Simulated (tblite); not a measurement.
Run report: B₆SiH₁₂, geometry relaxation

B₆SiH₁₂ (nido-B6H10 (SiH3 for H, site d on B)), computed with GFN2-xTB geometry optimisation, gas phase (tblite 0.8.0).

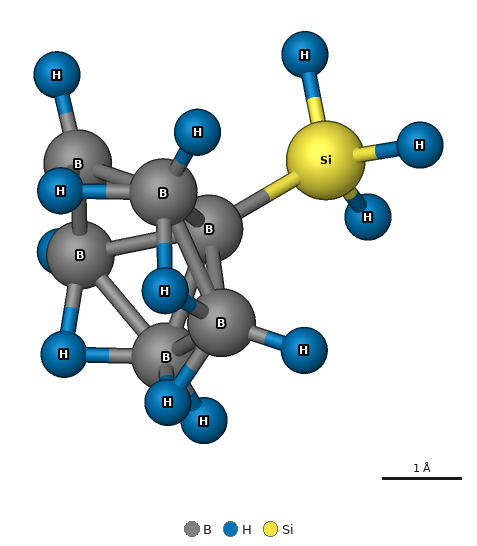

Figure 1. The starting structure (ball-and-stick view, seen at a tilt). Bond lengths as drawn: B–B 1.60 to 1.88 Å, B–H 1.17 to 1.42 Å, B–Si 1.94 Å and H–Si 1.47 to 1.48 Å.

### Input file
```
{"job": {"xc": "GFN2-xTB", "basis": "xTB", "kind": "relax"}, "charge": 0, "multiplicity": 1}
B     -1.247600    -1.129500    -0.406400
B     -1.448500     0.313400     0.591200
B      0.653800     0.681200    -1.284400
B     -0.244800     1.586700     0.038700
B      0.203700    -0.124700     0.209900
B     -0.082100    -0.913600    -1.475600
H     -1.684400    -2.129400     0.032400
H     -1.971400     0.355700     1.651800
H      1.707400     1.009300    -1.679500
H      0.217600     2.417300     0.732700
Si     1.495700    -0.811700     1.490700
H      2.587000     0.130700     1.832400
H      2.214200    -2.032400     1.091400
H      0.941600    -1.164100     2.813500
H      0.582900    -1.712600    -2.015300
H     -2.210700    -0.186200    -0.329800
H     -1.513800     1.640200     0.104200
H     -0.092200     1.883000    -1.180300
H     -0.118100     0.196000    -2.224900
```

The first line tells a small driver script what to run in tblite; the rest is the geometry in Å.

Run as:
```bash
OMP_NUM_THREADS=1 python <driver script> task.json out
```

### Log
```
step      E/eV     max force
  0    -412.42296    0.240
  1    -412.42667    0.122
  2    -412.42847    0.052
  3    -412.42883    0.046
  4    -412.42920    0.035
  5    -412.42935    0.033
  6    -412.42949    0.023
  7    -412.42953    0.013
  8    -412.42956    0.012
  9    -412.42958    0.014
 10    -412.42960    0.013
 11    -412.42961    0.007
 12    -412.42962    0.006
 13    -412.42963    0.007
 14    -412.42963    0.007
 15    -412.42964    0.005
 16    -412.42964    0.006
 17    -412.42964    0.005
 18    -412.42965    0.006
 19    -412.42965    0.004
 20    -412.42965    0.003
 21    -412.42965    0.004
 22    -412.42966    0.004
 23    -412.42966    0.004
 24    -412.42966    0.003
```

### Trajectory as extended XYZ (Å, eV, eV/Å), 12 frames, from step=0 to step=24
```
19
Properties=species:S:1:pos:R:3:forces:R:3 step=0 energy=-412.42296
B    -1.2476   -1.1295   -0.4064   -0.1200   0.0450   0.0680
B    -1.4485    0.3134    0.5912   -0.0020   0.0100   0.2400
B     0.6538    0.6812   -1.2844   -0.1340  -0.0740   0.0780
B    -0.2448    1.5867    0.0387    0.0310  -0.1290   0.1210
B     0.2037   -0.1247    0.2099   -0.0800   0.1060  -0.2000
B    -0.0821   -0.9136   -1.4756    0.0800   0.1620  -0.0020
H    -1.6844   -2.1294    0.0324   -0.0050  -0.0600   0.0270
H    -1.9714    0.3557    1.6518    0.0440  -0.0030  -0.1490
H     1.7074    1.0093   -1.6795    0.0660   0.0190  -0.0190
H     0.2176    2.4173    0.7327    0.0200   0.0230  -0.0290
Si    1.4957   -0.8117    1.4907    0.0290   0.0640   0.0940
H     2.5870    0.1307    1.8324    0.0130   0.0140  -0.0100
H     2.2142   -2.0324    1.0914    0.0540  -0.0930  -0.0550
H     0.9416   -1.1641    2.8135   -0.0370  -0.0120   0.0620
H     0.5829   -1.7126   -2.0153    0.0880  -0.1330  -0.0880
H    -2.2107   -0.1862   -0.3298   -0.0230   0.0040  -0.0370
H    -1.5138    1.6402    0.1042   -0.0320  -0.0060  -0.0320
H    -0.0922    1.8830   -1.1803    0.0060   0.0850  -0.0510
H    -0.1181    0.1960   -2.2249    0.0030  -0.0210  -0.0200
19
Properties=species:S:1:pos:R:3:forces:R:3 step=2 energy=-412.42847
B    -1.2519   -1.1273   -0.4043   -0.0300   0.0340  -0.0030
B    -1.4477    0.3135    0.5981    0.0440  -0.0130  -0.0090
B     0.6505    0.6797   -1.2825    0.0170   0.0400  -0.0230
B    -0.2438    1.5822    0.0432    0.0020  -0.0230   0.0350
B     0.2017   -0.1217    0.2040    0.0290  -0.0150   0.0110
B    -0.0791   -0.9091   -1.4758    0.0210  -0.0220   0.0040
H    -1.6846   -2.1317    0.0335    0.0060  -0.0140   0.0110
H    -1.9706    0.3556    1.6480   -0.0330   0.0030   0.0400
H     1.7085    1.0096   -1.6796   -0.0300  -0.0100   0.0210
H     0.2184    2.4181    0.7315    0.0160   0.0070  -0.0180
Si    1.4962   -0.8097    1.4932   -0.0110  -0.0070  -0.0090
H     2.5878    0.1315    1.8321    0.0200   0.0220  -0.0010
H     2.2160   -2.0355    1.0894    0.0040  -0.0070  -0.0210
H     0.9400   -1.1645    2.8161   -0.0250  -0.0010   0.0350
H     0.5856   -1.7169   -2.0182    0.0010  -0.0140  -0.0100
H    -2.2116   -0.1860   -0.3312   -0.0100   0.0040  -0.0210
H    -1.5150    1.6398    0.1029   -0.0130  -0.0110  -0.0180
H    -0.0920    1.8864   -1.1819    0.0000   0.0410   0.0070
H    -0.1182    0.1951   -2.2260   -0.0090  -0.0140  -0.0300
19
Properties=species:S:1:pos:R:3:forces:R:3 step=4 energy=-412.42920
B    -1.2543   -1.1253   -0.4042    0.0040  -0.0080  -0.0170
B    -1.4453    0.3128    0.5995    0.0000  -0.0100   0.0110
B     0.6502    0.6816   -1.2833   -0.0250   0.0190  -0.0150
B    -0.2435    1.5802    0.0458    0.0000   0.0110  -0.0090
B     0.2030   -0.1219    0.2033    0.0220  -0.0160   0.0140
B    -0.0775   -0.9094   -1.4754   -0.0100  -0.0270   0.0150
H    -1.6842   -2.1326    0.0343    0.0110   0.0210  -0.0030
H    -1.9722    0.3558    1.6492   -0.0120   0.0000   0.0110
H     1.7075    1.0092   -1.6786    0.0040   0.0050   0.0050
H     0.2195    2.4187    0.7303    0.0100   0.0030  -0.0050
Si    1.4959   -0.8098    1.4936    0.0120  -0.0190   0.0150
H     2.5890    0.1328    1.8319   -0.0010   0.0020  -0.0050
H     2.2164   -2.0364    1.0877   -0.0080   0.0130  -0.0090
H     0.9383   -1.1646    2.8184   -0.0090   0.0080   0.0000
H     0.5862   -1.7186   -2.0193   -0.0110   0.0040   0.0060
H    -2.2123   -0.1857   -0.3328    0.0020   0.0010  -0.0140
H    -1.5159    1.6391    0.1016    0.0040  -0.0110  -0.0090
H    -0.0919    1.8893   -1.1816    0.0040   0.0100   0.0220
H    -0.1186    0.1941   -2.2279    0.0020  -0.0070  -0.0130
19
Properties=species:S:1:pos:R:3:forces:R:3 step=6 energy=-412.42949
B    -1.2553   -1.1247   -0.4050    0.0040  -0.0070  -0.0010
B    -1.4442    0.3118    0.6009   -0.0110  -0.0080   0.0120
B     0.6485    0.6835   -1.2846   -0.0220  -0.0050  -0.0040
B    -0.2434    1.5798    0.0466    0.0000   0.0090  -0.0090
B     0.2047   -0.1228    0.2037   -0.0070   0.0030  -0.0040
B    -0.0773   -0.9110   -1.4744   -0.0070   0.0020   0.0050
H    -1.6833   -2.1319    0.0345    0.0030   0.0120  -0.0010
H    -1.9736    0.3558    1.6503    0.0020  -0.0030  -0.0100
H     1.7072    1.0094   -1.6778    0.0000   0.0090  -0.0010
H     0.2206    2.4191    0.7294    0.0050   0.0000   0.0020
Si    1.4966   -0.8109    1.4947    0.0100   0.0020   0.0140
H     2.5895    0.1335    1.8315   -0.0070  -0.0070  -0.0030
H     2.2162   -2.0362    1.0864   -0.0010   0.0010  -0.0050
H     0.9370   -1.1641    2.8195   -0.0010   0.0070  -0.0060
H     0.5858   -1.7192   -2.0194   -0.0060  -0.0020   0.0060
H    -2.2124   -0.1855   -0.3343    0.0120  -0.0010  -0.0060
H    -1.5160    1.6381    0.1004    0.0110  -0.0080  -0.0010
H    -0.0916    1.8913   -1.1802    0.0060  -0.0020   0.0100
H    -0.1187    0.1933   -2.2295    0.0090   0.0000   0.0020
19
Properties=species:S:1:pos:R:3:forces:R:3 step=8 energy=-412.42956
B    -1.2553   -1.1249   -0.4053    0.0000   0.0040   0.0060
B    -1.4443    0.3111    0.6015    0.0010  -0.0060  -0.0030
B     0.6473    0.6838   -1.2852    0.0000  -0.0040  -0.0010
B    -0.2433    1.5802    0.0463    0.0010   0.0000   0.0020
B     0.2048   -0.1229    0.2037   -0.0070   0.0050   0.0000
B    -0.0776   -0.9114   -1.4739    0.0010   0.0050  -0.0020
H    -1.6830   -2.1312    0.0346   -0.0030  -0.0030   0.0040
H    -1.9740    0.3557    1.6503   -0.0020  -0.0030  -0.0020
H     1.7069    1.0098   -1.6776   -0.0110   0.0050   0.0010
H     0.2211    2.4192    0.7293    0.0030  -0.0010   0.0020
Si    1.4971   -0.8111    1.4955   -0.0050   0.0050  -0.0060
H     2.5893    0.1333    1.8313    0.0010  -0.0020   0.0010
H     2.2161   -2.0361    1.0859    0.0010  -0.0020  -0.0030
H     0.9366   -1.1637    2.8195   -0.0020   0.0040   0.0000
H     0.5854   -1.7194   -2.0191   -0.0030  -0.0040   0.0040
H    -2.2118   -0.1855   -0.3350    0.0100  -0.0010  -0.0040
H    -1.5155    1.6374    0.1001    0.0070  -0.0040   0.0010
H    -0.0913    1.8917   -1.1794    0.0030   0.0000  -0.0010
H    -0.1183    0.1930   -2.2298    0.0060   0.0020   0.0010
19
Properties=species:S:1:pos:R:3:forces:R:3 step=10 energy=-412.42960
B    -1.2552   -1.1247   -0.4050    0.0000   0.0010   0.0030
B    -1.4444    0.3103    0.6017    0.0060   0.0010  -0.0050
B     0.6466    0.6837   -1.2855    0.0070   0.0020   0.0040
B    -0.2433    1.5804    0.0463    0.0020  -0.0040   0.0050
B     0.2044   -0.1227    0.2038    0.0020   0.0000   0.0040
B    -0.0777   -0.9112   -1.4738    0.0020  -0.0020   0.0000
H    -1.6831   -2.1309    0.0349   -0.0030  -0.0040   0.0040
H    -1.9743    0.3554    1.6500   -0.0050  -0.0030   0.0020
H     1.7060    1.0105   -1.6774   -0.0060   0.0030  -0.0010
H     0.2216    2.4192    0.7294    0.0010  -0.0010   0.0020
Si    1.4970   -0.8108    1.4954   -0.0070  -0.0010  -0.0110
H     2.5893    0.1331    1.8312    0.0040   0.0010   0.0020
H     2.2161   -2.0361    1.0854   -0.0020   0.0030   0.0000
H     0.9362   -1.1631    2.8194   -0.0010   0.0030   0.0000
H     0.5849   -1.7198   -2.0186   -0.0020  -0.0030   0.0030
H    -2.2108   -0.1856   -0.3357    0.0020   0.0000  -0.0040
H    -1.5147    1.6367    0.1000    0.0000   0.0010   0.0010
H    -0.0908    1.8919   -1.1790    0.0000   0.0010  -0.0040
H    -0.1176    0.1931   -2.2299    0.0000   0.0020  -0.0040
19
Properties=species:S:1:pos:R:3:forces:R:3 step=13 energy=-412.42963
B    -1.2552   -1.1247   -0.4045    0.0000  -0.0040  -0.0010
B    -1.4440    0.3100    0.6017   -0.0020   0.0040   0.0020
B     0.6463    0.6838   -1.2854   -0.0010   0.0020   0.0010
B    -0.2429    1.5802    0.0468    0.0020  -0.0010   0.0000
B     0.2044   -0.1225    0.2039    0.0020  -0.0010  -0.0020
B    -0.0776   -0.9113   -1.4736   -0.0010  -0.0020   0.0020
H    -1.6835   -2.1311    0.0354   -0.0010   0.0010   0.0010
H    -1.9750    0.3547    1.6499   -0.0010  -0.0030  -0.0030
H     1.7050    1.0114   -1.6775    0.0050   0.0030  -0.0030
H     0.2222    2.4190    0.7296    0.0010  -0.0010   0.0020
Si    1.4966   -0.8107    1.4947    0.0050   0.0010   0.0040
H     2.5896    0.1329    1.8313   -0.0010  -0.0020  -0.0010
H     2.2159   -2.0358    1.0849   -0.0020   0.0010  -0.0010
H     0.9359   -1.1624    2.8192    0.0000   0.0030  -0.0040
H     0.5844   -1.7205   -2.0180    0.0000  -0.0020   0.0010
H    -2.2099   -0.1856   -0.3368   -0.0010   0.0010  -0.0030
H    -1.5142    1.6363    0.1001   -0.0020   0.0030   0.0020
H    -0.0905    1.8921   -1.1791   -0.0020  -0.0020   0.0010
H    -0.1171    0.1933   -2.2303   -0.0010   0.0000   0.0000
19
Properties=species:S:1:pos:R:3:forces:R:3 step=15 energy=-412.42964
B    -1.2552   -1.1250   -0.4043   -0.0010   0.0010   0.0000
B    -1.4439    0.3102    0.6018   -0.0030   0.0000  -0.0010
B     0.6464    0.6840   -1.2852    0.0000   0.0000  -0.0050
B    -0.2427    1.5801    0.0470   -0.0010   0.0010  -0.0010
B     0.2045   -0.1226    0.2039   -0.0010   0.0000  -0.0030
B    -0.0777   -0.9115   -1.4733    0.0010   0.0010   0.0000
H    -1.6837   -2.1311    0.0358    0.0000   0.0010   0.0010
H    -1.9754    0.3542    1.6496   -0.0010  -0.0010  -0.0020
H     1.7049    1.0120   -1.6777    0.0030   0.0010  -0.0010
H     0.2224    2.4188    0.7299    0.0010  -0.0010   0.0020
Si    1.4967   -0.8106    1.4946    0.0030   0.0030   0.0030
H     2.5896    0.1327    1.8312    0.0010  -0.0010  -0.0010
H     2.2156   -2.0356    1.0847    0.0000  -0.0030  -0.0010
H     0.9357   -1.1618    2.8189   -0.0010   0.0010   0.0000
H     0.5842   -1.7209   -2.0176    0.0020  -0.0010   0.0010
H    -2.2096   -0.1855   -0.3374    0.0010   0.0010   0.0000
H    -1.5142    1.6364    0.1003   -0.0010   0.0020   0.0030
H    -0.0906    1.8920   -1.1791   -0.0020  -0.0020   0.0030
H    -0.1170    0.1934   -2.2305    0.0000  -0.0020   0.0040
19
Properties=species:S:1:pos:R:3:forces:R:3 step=17 energy=-412.42964
B    -1.2553   -1.1251   -0.4042    0.0000   0.0030   0.0000
B    -1.4441    0.3104    0.6017   -0.0010  -0.0020  -0.0040
B     0.6464    0.6842   -1.2854    0.0010  -0.0010  -0.0040
B    -0.2425    1.5800    0.0471   -0.0020   0.0000   0.0010
B     0.2046   -0.1226    0.2037    0.0000   0.0010   0.0000
B    -0.0776   -0.9117   -1.4731    0.0020   0.0000   0.0000
H    -1.6839   -2.1311    0.0361    0.0000   0.0010   0.0010
H    -1.9758    0.3538    1.6494   -0.0010   0.0000   0.0000
H     1.7050    1.0125   -1.6780   -0.0020  -0.0010   0.0000
H     0.2226    2.4186    0.7302    0.0000  -0.0010   0.0000
Si    1.4970   -0.8104    1.4947   -0.0020   0.0000  -0.0040
H     2.5898    0.1326    1.8311    0.0040   0.0020   0.0000
H     2.2154   -2.0357    1.0845    0.0000  -0.0020   0.0000
H     0.9356   -1.1614    2.8186   -0.0010   0.0000   0.0030
H     0.5842   -1.7212   -2.0173    0.0020   0.0000   0.0010
H    -2.2094   -0.1854   -0.3379    0.0000   0.0010   0.0000
H    -1.5143    1.6366    0.1007    0.0000   0.0010   0.0030
H    -0.0907    1.8919   -1.1790   -0.0020   0.0000   0.0010
H    -0.1169    0.1933   -2.2304    0.0000  -0.0020   0.0030
19
Properties=species:S:1:pos:R:3:forces:R:3 step=19 energy=-412.42965
B    -1.2554   -1.1251   -0.4042    0.0020   0.0010  -0.0010
B    -1.4442    0.3104    0.6014    0.0010  -0.0020  -0.0010
B     0.6464    0.6844   -1.2859    0.0000  -0.0020   0.0010
B    -0.2425    1.5800    0.0473   -0.0010  -0.0010   0.0010
B     0.2047   -0.1226    0.2034    0.0000   0.0020   0.0010
B    -0.0774   -0.9118   -1.4729    0.0020  -0.0010   0.0010
H    -1.6840   -2.1309    0.0365    0.0000   0.0030  -0.0010
H    -1.9762    0.3534    1.6490   -0.0010   0.0000   0.0000
H     1.7051    1.0129   -1.6781   -0.0030  -0.0010   0.0000
H     0.2229    2.4183    0.7305    0.0000  -0.0010   0.0000
Si    1.4971   -0.8103    1.4945   -0.0020  -0.0020  -0.0030
H     2.5902    0.1325    1.8311    0.0030   0.0010   0.0000
H     2.2152   -2.0359    1.0843   -0.0010   0.0000   0.0010
H     0.9354   -1.1609    2.8185    0.0000   0.0000   0.0010
H     0.5843   -1.7215   -2.0170    0.0020   0.0010   0.0000
H    -2.2091   -0.1853   -0.3384   -0.0020   0.0010  -0.0010
H    -1.5143    1.6369    0.1013    0.0000   0.0000   0.0020
H    -0.0911    1.8917   -1.1787   -0.0010   0.0010  -0.0010
H    -0.1168    0.1931   -2.2302    0.0000  -0.0010  -0.0010
19
Properties=species:S:1:pos:R:3:forces:R:3 step=21 energy=-412.42965
B    -1.2554   -1.1249   -0.4042    0.0010   0.0000   0.0000
B    -1.4443    0.3104    0.6012    0.0000   0.0000   0.0010
B     0.6464    0.6843   -1.2861   -0.0020  -0.0010   0.0030
B    -0.2426    1.5799    0.0475    0.0000   0.0000   0.0000
B     0.2048   -0.1225    0.2034    0.0000   0.0000   0.0010
B    -0.0772   -0.9120   -1.4727    0.0010   0.0000   0.0000
H    -1.6841   -2.1307    0.0366    0.0000   0.0020  -0.0010
H    -1.9764    0.3532    1.6488    0.0000   0.0000  -0.0010
H     1.7050    1.0131   -1.6782   -0.0010  -0.0010  -0.0010
H     0.2230    2.4182    0.7307    0.0000   0.0000   0.0000
Si    1.4971   -0.8103    1.4943    0.0010   0.0000   0.0020
H     2.5906    0.1326    1.8310   -0.0010  -0.0020  -0.0020
H     2.2151   -2.0360    1.0843   -0.0010   0.0000   0.0010
H     0.9353   -1.1607    2.8185    0.0010   0.0010  -0.0010
H     0.5844   -1.7216   -2.0168    0.0020   0.0000   0.0000
H    -2.2091   -0.1851   -0.3386   -0.0010   0.0010  -0.0010
H    -1.5143    1.6370    0.1017    0.0000   0.0000   0.0010
H    -0.0913    1.8916   -1.1786   -0.0010   0.0000   0.0000
H    -0.1168    0.1929   -2.2301    0.0000   0.0000  -0.0020
19
Properties=species:S:1:pos:R:3:forces:R:3 step=24 energy=-412.42966
B    -1.2552   -1.1248   -0.4043   -0.0010   0.0000   0.0000
B    -1.4444    0.3102    0.6011   -0.0010   0.0010   0.0000
B     0.6462    0.6842   -1.2859    0.0000   0.0010  -0.0010
B    -0.2427    1.5798    0.0477    0.0010   0.0010  -0.0010
B     0.2048   -0.1223    0.2035   -0.0010  -0.0020   0.0000
B    -0.0768   -0.9122   -1.4725    0.0000   0.0020  -0.0020
H    -1.6842   -2.1301    0.0367   -0.0010  -0.0020   0.0000
H    -1.9768    0.3530    1.6484   -0.0010  -0.0010   0.0010
H     1.7046    1.0131   -1.6785    0.0000   0.0000   0.0000
H     0.2233    2.4178    0.7308    0.0000   0.0010   0.0000
Si    1.4973   -0.8102    1.4943    0.0010   0.0010   0.0020
H     2.5910    0.1323    1.8306   -0.0010  -0.0020  -0.0020
H     2.2148   -2.0362    1.0844    0.0000  -0.0010   0.0010
H     0.9353   -1.1602    2.8184    0.0010   0.0000   0.0000
H     0.5851   -1.7217   -2.0165    0.0020   0.0000   0.0000
H    -2.2092   -0.1847   -0.3392    0.0010   0.0000   0.0000
H    -1.5143    1.6372    0.1024    0.0000   0.0000   0.0000
H    -0.0917    1.8916   -1.1785   -0.0010   0.0000   0.0000
H    -0.1168    0.1926   -2.2303    0.0000  -0.0010   0.0000
```

### Key numbers

- outcome: converged
- total energy: −412.4297 eV
- hardware: 1 CPU thread, shared host
- peak memory: 0.17 GiB

The GFN2-xTB geometry optimisation behind this (19 atoms in its input) took 0.19 s of wall time on one thread of Arm Neoverse V1. The machine was shared with other jobs, which can slow a run.
